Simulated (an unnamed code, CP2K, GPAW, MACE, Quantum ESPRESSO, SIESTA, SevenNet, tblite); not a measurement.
# Random packing of Li52Si48 (at. %) (94 atoms) in SIESTA

Wanted: SIESTA inputs and outputs for random packing of Li52Si48 (at. %) (94 atoms), checked against a plane-wave reference.

Method: the method is named at each step, in SIESTA 5.4.2.

### Step 1. Set-up

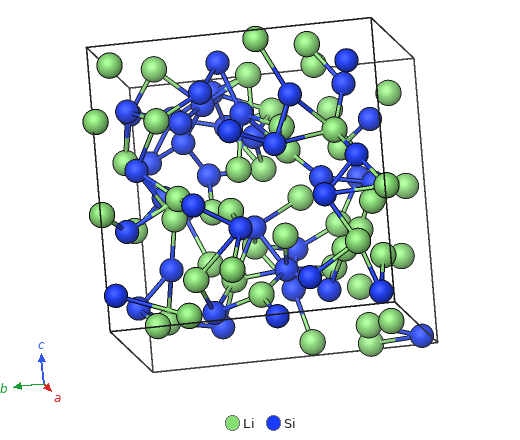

The cell as given, from a free direction (lithium green, silicon blue). Bonds to atoms that aren't drawn are left out. Some periodic images of atoms are drawn too.

The cell holds 94 atoms: 49 Li and 45 Si. Its edges and angles: a = 12.109 Å, b = 12.109 Å, c = 12.109 Å, α = 90.0°, β = 90.0°, γ = 90.0°. 94 atoms (49 Li, 45 Si) packed at random in a cube at 1.5 g/cm³ and pushed apart as soft spheres; a start for melting by ab initio MD, not an equilibrated structure. Then every atom was moved at random, 0.05 Å r.m.s. a Cartesian component.

The yardstick, on the same geometry:

```
method                 : Kohn-Sham DFT, PBE, PAW, plane waves (unnamed code); cutoff 420 eV, Γ point, fermi-dirac smearing of 0.05 eV; PAW set soft_2
r.m.s. force component : 0.9755 eV/Å
longest force          : 8.372 eV/Å
pressure               : 2.158 GPa
SCF cycles             : 9
time                   : 21 s on 4 threads of Arm Neoverse V1, shared host
CPU time               : 74 s
```

### Step 2. PBE, DZP, shift 0.01 Ry, mesh 300 Ry

Method: Kohn-Sham DFT, PBE, PseudoDojo 0.4.1 norm-conserving pseudopotentials (converted to PSML), numerical atomic orbitals (DZP), diagonalisation.

The .psml files are PseudoDojo norm-conserving potentials that we converted to this format, checked against plane waves on the same files for H, C, O, Si, Ge and Ca alone.

input.fdf reads:

```
SystemLabel cell
NumberOfAtoms 94
NumberOfSpecies 2
%block ChemicalSpeciesLabel
  1 3 Li
  2 14 Si
%endblock ChemicalSpeciesLabel
LatticeConstant 1.0 Ang
%block LatticeVectors
  12.10910 0.00000 0.00000
  0.00000 12.10910 0.00000
  0.00000 0.00000 12.10910
%endblock LatticeVectors
PAO.BasisSize DZP
PAO.EnergyShift 0.01 Ry
PAO.Polarization.NonPerturbative T
XC.Functional GGA
XC.Authors PBE
MeshCutoff 300 Ry
%block kgrid_Monkhorst_Pack
  1 0 0 0.0
  0 1 0 0.0
  0 0 1 0.0
%endblock kgrid_Monkhorst_Pack
SolutionMethod diagon
OccupationFunction FD
ElectronicTemperature 580 K
SCF.Mixer.Method Pulay
SCF.Mixer.Weight 0.05
SCF.Mixer.History 8
SCF.Mix Hamiltonian
MaxSCFIterations 300
SCF.DM.Tolerance 1e-04
SCF.H.Tolerance 1.0e-3 eV
WriteForces T
Write.HirshfeldPop T
Write.VoronoiPop T
Write.DM F
Write.H F
XML.Write F
AtomicCoordinatesFormat Fractional
%block AtomicCoordinatesAndAtomicSpecies
  0.50602 0.84111 0.97862 1
  0.81145 0.58231 0.37229 1
  0.54227 0.28813 0.94192 1
  0.07074 0.72936 0.03728 1
  0.42876 0.21769 0.27234 1
  0.56099 0.40688 0.65577 1
  0.46433 0.96132 0.65571 1
  0.99574 0.23137 0.02001 1
  0.27125 0.19712 0.66543 1
  0.04213 0.56186 0.17803 1
  0.04558 0.00084 0.41685 1
  0.78711 0.20501 0.05212 1
  0.67417 0.88870 0.11731 1
  0.95419 0.24741 0.21607 1
  0.57266 0.09622 0.02462 1
  0.12148 0.12670 0.24519 1
  0.43272 0.80230 0.43667 1
  0.33504 0.27733 0.98377 1
  0.87249 0.49282 0.84891 1
  0.76359 0.30596 0.26336 1
  0.84165 0.07845 0.29011 1
  0.69178 0.70371 0.48802 1
  0.34591 0.09642 0.41573 1
  0.45344 0.56773 0.58944 1
  0.27187 0.86926 0.04492 1
  0.33277 0.58980 0.42928 1
  0.86070 0.53744 0.64748 1
  0.78451 0.40565 0.01272 1
  0.24701 0.71892 0.18764 1
  0.29949 0.06735 0.21426 1
  0.06556 0.93409 0.93850 1
  0.02227 0.99305 0.74000 1
  0.91423 0.75612 0.34175 1
  0.40059 0.41659 0.33329 1
  0.06146 0.41718 0.97734 1
  0.88654 0.29203 0.83505 1
  0.88107 0.04859 0.53908 1
  0.23377 0.75742 0.47511 1
  0.61783 0.18377 0.36238 1
  0.64940 0.53385 0.94733 1
  0.69696 0.98079 0.45196 1
  0.75658 0.06530 0.85030 1
  0.43157 0.52128 0.14206 1
  0.32905 0.38846 0.70366 1
  0.67773 0.23690 0.66576 1
  0.90168 0.29692 0.43515 1
  0.66255 0.64293 0.24038 1
  0.15495 0.79917 0.74116 1
  0.74041 0.39950 0.51460 1
  0.15487 0.30900 0.14162 2
  0.43410 0.53869 0.78088 2
  0.58633 0.69259 0.84917 2
  0.08086 0.22365 0.41350 2
  0.95812 0.45971 0.37168 2
  0.58162 0.85456 0.53817 2
  0.46973 0.28469 0.53535 2
[... 34 atom lines left out ...]
  0.01066 0.97072 0.12458 2
  0.13438 0.11652 0.88102 2
  0.14294 0.32477 0.78448 2
  0.28202 0.45124 0.03735 2
%endblock AtomicCoordinatesAndAtomicSpecies
```

Launch:

```sh
$ OMP_NUM_THREADS=1 mpirun -np 2 siesta < input.fdf > output.txt
```

What it wrote:

```text
Version         : 5.4.2
reinit: System Name:
reinit: System Label: cell
initatom: Reading input for the pseudopotentials and atomic orbitals ----------
Species number:   1 Atomic number:    3 Label: Li
Species number:   2 Atomic number:   14 Label: Si
Ground state valence configuration (from tables):   2s01  2p00  3d00  4f00
Ground state valence configuration (from tables):   3s02  3p02  3d00  4f00
---- Processing specs for species: Li
GGA--PBE XC_GGA_X_PBE--XC_GGA_C_PBE pb
Semicore shell(s) with  2 electrons included in the valence for Li
---- Processing specs for species: Si
GGA--PBE XC_GGA_X_PBE--XC_GGA_C_PBE pb
Semicore shell(s): 1s
Li pseudopotential only contains V_ls up to l=1 -- lmxkb reset.
Si pseudopotential only contains V_ls up to l=2 -- lmxkb reset.
Using PAO.SplitTailNorm
%block ChemicalSpeciesLabel
    1    3 Li                      # Species index, atomic number, species label
    2   14 Si                      # Species index, atomic number, species label
%endblock ChemicalSpeciesLabel
%block PAO.Basis                 # Define Basis set
Li                    3                    # Species label, number of l-shells
 n=1   0   1                         # n, l, Nzeta
   2.447
   1.000
 n=2   0   2                         # n, l, Nzeta
   8.986      6.783
   1.000      1.000
 n=2   1   1                         # n, l, Nzeta
   8.986
   1.000
Si                    3                    # Species label, number of l-shells
 n=3   0   2                         # n, l, Nzeta
   5.392      3.847
   1.000      1.000
 n=3   1   2                         # n, l, Nzeta
   6.844      4.952
   1.000      1.000
 n=3   2   1                         # n, l, Nzeta
   6.844
   1.000
%endblock PAO.Basis
coor:   Atomic-coordinates input format  =     Fractional
siesta: System type = bulk
initatomlists: Number of atoms, orbitals, and projectors:     94   879  1202
siesta: ******************** Simulation parameters ****************************
Total number of electrons:   327.000000
Total ionic charge:   327.000000
 Kpoints in:            1 . Kpoints trimmed:            1
siesta: k-grid: Number of k-points = 1
siesta: k-points from Monkhorst-Pack grid
siesta: k-cutoff (effective) =     6.055 Ang
siesta: k-point supercell and displacements
siesta: k-grid:     1     0     0      0.000
siesta: k-grid:     0     1     0      0.000
siesta: k-grid:     0     0     1      0.000
                     ====================================
                        Single-point calculation
                     ====================================
outcell: Unit cell vectors (Ang):
       12.109100    0.000000    0.000000
        0.000000   12.109100    0.000000
        0.000000    0.000000   12.109100
outcell: Cell vector modules (Ang)   :   12.109100   12.109100   12.109100
outcell: Cell angles (23,13,12) (deg):     90.0000     90.0000     90.0000
outcell: Cell volume (Ang**3)        :   1775.5610
Gamma-point calculation with multiply-connected orbital pairs
Gamma-point calculation with multiply-connected orbital pairs
Folding of H and S implicitly performed
Folding of H and S implicitly performed
new_DM -- step:     1
Initializing Density Matrix...
Attempting to read DM from file... Failed...
DM filled with atomic data:
InitMesh: MESH = 128 x 128 x 128 = 2097152
InitMesh: Mesh cutoff (required, used) =   300.000   308.815 Ry
stepf: Fermi-Dirac step function
        iscf     Eharris(eV)        E_KS(eV)     FreeEng(eV)     dDmax    Ef(eV) dHmax(eV)
   scf:    1   -14450.139642   -14694.904673   -14695.186094  1.616154 -5.508498 10.969472
   scf:    2   -14733.723854   -14719.471656   -14719.748537  0.065663 -5.513666  4.368186
   scf:    3   -14729.286141   -14725.743110   -14726.022159  0.040602 -5.516119  2.338804
   scf:    4   -14729.976039   -14728.164707   -14728.452340  0.022594 -5.514720  1.667148
   scf:    5   -14730.048729   -14729.239972   -14729.536295  0.020262 -5.515356  0.988010
   scf:    6   -14730.145986   -14729.773054   -14730.077083  0.018733 -5.519561  0.595327
[...]
scf:   21   -14729.964400   -14729.964384   -14730.281172  0.000041 -5.532429  0.001551
   scf:   22   -14729.964408   -14729.964396   -14730.281173  0.000025 -5.532416  0.001111
   scf:   23   -14729.964428   -14729.964412   -14730.281173  0.000034 -5.532395  0.000774
SCF Convergence by DM+H criterion
max |DM_out - DM_in|         :     0.0000338321
max |H_out - H_in|      (eV) :     0.0007740544
SCF cycle converged after 23 iterations
Using DM_out to compute the final energy and forces
siesta: E_KS(eV) =           -14729.9644
siesta: E_KS - E_eggbox =    -14729.9644
siesta: Atomic forces (eV/Ang):
     1   -0.668402    0.249482   -0.650393
     2   -0.064750    0.240164    0.564654
     3    0.061720    0.324228   -0.710584
     4   -0.622748    0.079997   -0.622357
     5    0.033541    0.056014   -0.340811
     6   -0.124512    0.450654    0.604286
[...]
92    1.281181    0.672600   -0.825463
    93   -0.834242   -1.161809    3.092101
    94   -1.838057    0.217256    0.248421
----------------------------------------
   Tot   -0.000488    0.002041   -0.001472
----------------------------------------
   Max    7.853798
   Res    1.097139    sqrt( Sum f_i^2 / 3N )
----------------------------------------
   Max    7.853798    constrained
Stress tensor Voigt[x,y,z,yz,xz,xy] (kbar):      -26.05      -41.01      -37.25        2.06        3.27       -8.32
(Free)E + p*V (eV/cell)   -14691.7531
Target enthalpy (eV/cell)   -14730.2812
siesta: Program's energy decomposition (eV):
siesta: Ebs     =     -7346.962292
siesta: Eions   =     17535.611063
siesta: Ena     =      3416.201517
siesta: Ekin    =      8785.734070
siesta: Enl     =     -5438.788516
siesta: DEna    =       136.083431
siesta: DUscf   =         7.802374
siesta: Ex      =     -3750.700422
siesta: Ec      =      -350.685803
siesta: Exc     =     -4101.386226
siesta: Eharris =    -14729.964428
siesta: Etot    =    -14729.964412
siesta: FreeEng =    -14730.281173
siesta: Final energy (eV):
siesta:  Band Struct. =   -7346.962292
siesta:       Kinetic =    8785.734070
siesta:       Hartree =    3111.105137
siesta:         Exch. =   -3750.700422
siesta:         Corr. =    -350.685803
siesta:   Exch.-corr. =   -4101.386226
siesta:  Ion-electron =  -17535.889471
siesta:       Ion-ion =   -4989.527922
siesta:         Total =  -14729.964412
siesta:         Fermi =      -5.532395
siesta: Stress tensor (static) (eV/Ang**3):
siesta:    -0.016256   -0.005194    0.002043
siesta:    -0.005194   -0.025593    0.001287
siesta:     0.002043    0.001286   -0.023248
siesta: Cell volume =       1775.561000 Ang**3
siesta: Pressure (static):
siesta:                Solid            Molecule  Units
siesta:           0.00023633          0.00007902  Ry/Bohr**3
siesta:           0.02169911          0.00725528  eV/Ang**3
siesta:          34.76581152         11.62424136  kBar
    Orbital volume contribution        =         101.550573 eV
    (Free)E + p_basis*V_orbitals       =      -14628.730600 eV
    (Free)Eharris+ p_basis*V_orbitals  =      -14628.730615 eV
Hirshfeld Atomic Populations:
Atom #   charge [q] valence [e]  Species
     1    -0.047488    3.047488  Li
     2    -0.000860    3.000860  Li
     3     0.070372    2.929628  Li
     4     0.014178    2.985822  Li
     5     0.027546    2.972454  Li
     6    -0.017329    3.017329  Li
[...]
50     0.039278    3.960722  Si
    51    -0.016388    4.016388  Si
    52    -0.016288    4.016288  Si
    53     0.018669    3.981331  Si
    54    -0.022989    4.022989  Si
    55    -0.064742    4.064742  Si
[...]
--------------------
 Total    -0.000001
Voronoi Atomic Populations:
Atom #   charge [q] valence [e]  Species
[...]
47    -0.110049    3.110049  Li
    48    -0.054789    3.054789  Li
    49     0.072906    2.927094  Li
[...]
92     0.073623    3.926377  Si
    93     0.069697    3.930303  Si
    94    -0.004544    4.004544  Si
--------------------
 Total    -0.000001
```

Banners, paths, timers and routine set-up lines are dropped from the logs unmarked, and long logs keep their key lines alone; longer cuts are marked.

Against the reference:

| Quantity | Value |
| --- | --- |
| r.m.s. force component | 1.097 eV/Å |
| r.m.s. difference of force components | 175.8 meV/Å |
| longest difference of force vectors | 924 meV/Å |
| force difference over r.m.s. force | 18.02 % |
| slope of forces against the reference's | 1.116 |
| correlation of force components | 0.9925 |
| pressure | 3.477 GPa |
| pressure difference | 1.319 GPa |

Length of the force difference by element (eV/Å):

| element | atoms | mean | most |
| --- | --- | --- | --- |
| Li | 49 | 0.077 | 0.16 |
| Si | 45 | 0.37 | 0.92 |

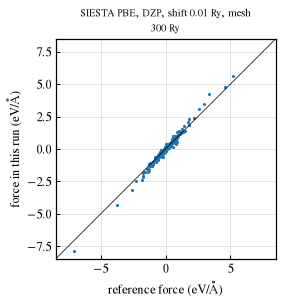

Force components against those of the reference; the line marks equality.

The surroundings of Si72, picked at random, nearest first, numbered as they follow in the input and with coordinates relative to it.

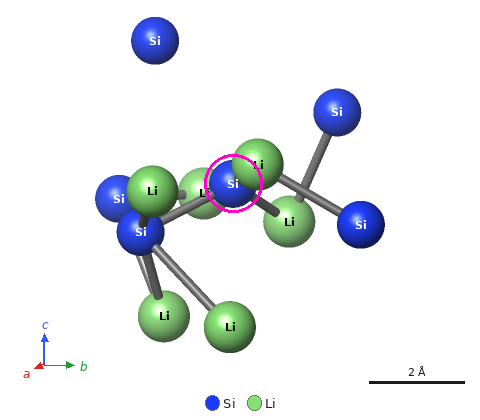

The atoms of the table, within 3.7 Å (arrows a, b, c point along x, y, z); some may hide others; the central atom is ringed.

| atom | x | y | z | distance (Å) | Hirshfeld charge (e) | Fx | Fy | Fz (eV/Å) |
| --- | --- | --- | --- | --- | --- | --- | --- | --- |
| Si72 | 0.00 | 0.00 | 0.00 | 0.00 | -0.02 | -0.93 | -0.22 | 0.74 |
| Si73 | 1.00 | -1.78 | -1.01 | 2.28 | -0.04 | 0.95 | -0.80 | 0.26 |
| Li38 | 1.99 | 0.90 | 0.66 | 2.28 | -0.03 | -0.17 | 0.50 | 0.50 |
| Li33 | -1.88 | 0.88 | -0.95 | 2.29 | 0.07 | -0.74 | 1.21 | -1.02 |
| Si69 | -1.22 | 1.97 | 1.50 | 2.76 | 0.03 | -0.01 | -0.60 | 0.20 |
| Si54 | -1.35 | -2.71 | -0.59 | 3.08 | -0.02 | 1.85 | 0.66 | -0.11 |
| Li10 | -0.33 | -1.47 | -2.94 | 3.30 | 0.01 | -0.63 | -0.25 | -0.35 |
| Li26 | 3.19 | -1.13 | 0.10 | 3.38 | 0.05 | -0.18 | -0.20 | -0.36 |
| Li2 | -3.13 | -1.22 | -0.59 | 3.41 | 0.00 | -0.06 | 0.24 | 0.56 |
| Si62 | -0.25 | -1.82 | 2.94 | 3.47 | 0.03 | -0.14 | 1.57 | 0.88 |
| Li29 | 2.15 | 0.43 | -2.82 | 3.57 | 0.06 | 0.29 | -0.46 | 0.86 |
| Si76 | 1.86 | 3.14 | -0.53 | 3.69 | -0.02 | 0.68 | -0.71 | -0.12 |

Forces lie 18 % from the reference's.

The difference per atom is largest on Si (0.37 eV/Å on average, against 0.077 on Li).

### Step 3. LDA, DZP, shift 0.01 Ry, mesh 300 Ry

Method: Kohn-Sham DFT, LDA, PseudoDojo 0.4.1 norm-conserving pseudopotentials (converted to PSML), numerical atomic orbitals (DZP), diagonalisation.

The pseudopotential files are exchanged too: the .psml files are now those for LDA.

Edit input.fdf of step 2 so:

```diff
@@ -16,4 +16,4 @@
 PAO.Polarization.NonPerturbative T
-XC.Functional GGA
-XC.Authors PBE
+XC.Functional LDA
+XC.Authors PW92
 MeshCutoff 300 Ry
```

What it wrote:

```text
Version         : 5.4.2
reinit: System Name:
reinit: System Label: cell
initatom: Reading input for the pseudopotentials and atomic orbitals ----------
Species number:   1 Atomic number:    3 Label: Li
Species number:   2 Atomic number:   14 Label: Si
Ground state valence configuration (from tables):   2s01  2p00  3d00  4f00
Ground state valence configuration (from tables):   3s02  3p02  3d00  4f00
---- Processing specs for species: Li
LDA--PW92 XC_LDA_X--XC_LDA_C_PW pw
Semicore shell(s) with  2 electrons included in the valence for Li
[... lines left out ...]
stepf: Fermi-Dirac step function
        iscf     Eharris(eV)        E_KS(eV)     FreeEng(eV)     dDmax    Ef(eV) dHmax(eV)
[... lines left out ...]
SCF Convergence by DM+H criterion
[... lines left out ...]
SCF cycle converged after 22 iterations
[... lines left out ...]
   Max    7.449521
[... lines left out ...]
   Max    7.449521    constrained
Stress tensor Voigt[x,y,z,yz,xz,xy] (kbar):       -4.40      -18.53      -14.66        2.13        3.13       -8.25
[... lines left out ...]
siesta: FreeEng =    -14653.070897
[... lines left out ...]
siesta:       Ion-ion =   -4971.843338
siesta:         Total =  -14652.751031
siesta:         Fermi =      -5.763715
siesta: Stress tensor (static) (eV/Ang**3):
siesta:    -0.002744   -0.005149    0.001952
siesta:    -0.005149   -0.011563    0.001327
siesta:     0.001952    0.001327   -0.009153
siesta: Cell volume =       1775.561000 Ang**3
siesta: Pressure (static):
siesta:                Solid            Molecule  Units
siesta:           0.00008517         -0.00007189  Ry/Bohr**3
siesta:           0.00781989         -0.00660095  eV/Ang**3
siesta:          12.52884974        -10.57588408  kBar
    Orbital volume contribution        =         102.552394 eV
    (Free)E + p_basis*V_orbitals       =      -14550.518503 eV
    (Free)Eharris+ p_basis*V_orbitals  =      -14550.518514 eV
Hirshfeld Atomic Populations:
Atom #   charge [q] valence [e]  Species
     1    -0.049310    3.049310  Li
     2    -0.003397    3.003397  Li
     3     0.068531    2.931469  Li
[...]
50     0.041662    3.958338  Si
    51    -0.015668    4.015668  Si
    52    -0.015992    4.015992  Si
[...]
--------------------
 Total    -0.000020
Voronoi Atomic Populations:
Atom #   charge [q] valence [e]  Species
[...]
48    -0.060469    3.060469  Li
    49     0.071522    2.928478  Li
[...]
93     0.072326    3.927674  Si
    94     0.001203    3.998797  Si
--------------------
 Total    -0.000020
```

Against the reference:

```
r.m.s. force component                  : 1.028 eV/Å
r.m.s. difference of force components   : 107.9 meV/Å
longest difference of force vectors     : 564.5 meV/Å
force difference over r.m.s. force      : 11.07 %
slope of forces against the reference's : 1.049
correlation of force components         : 0.9956
pressure                                : 1.253 GPa
pressure difference                     : -0.9049 GPa
```

Against the first run (18 %), the force difference from the reference is 11 %; another functional landing nearer a PBE reference means that errors partly cancel.

The difference per atom is largest on Si (0.23 eV/Å on average, against 0.037 on Li).

(Continued in part 2 of 2.)

[Also dropped from logs without a mark: logging warnings of Python, and SIESTA's first energy breakdown and zero terms.]

[Logs are printed without paths, hosts, clocks, repeated set-up lines and the standing remarks that a program may print on its own settings, such as how far it seeks lower states.]

[Hosts, paths, dates, database ids (printed as entryN), source tags and the programs' standing remarks are cut or masked in the printed files.]

[This study's Quantum ESPRESSO runs used version 7.5.]
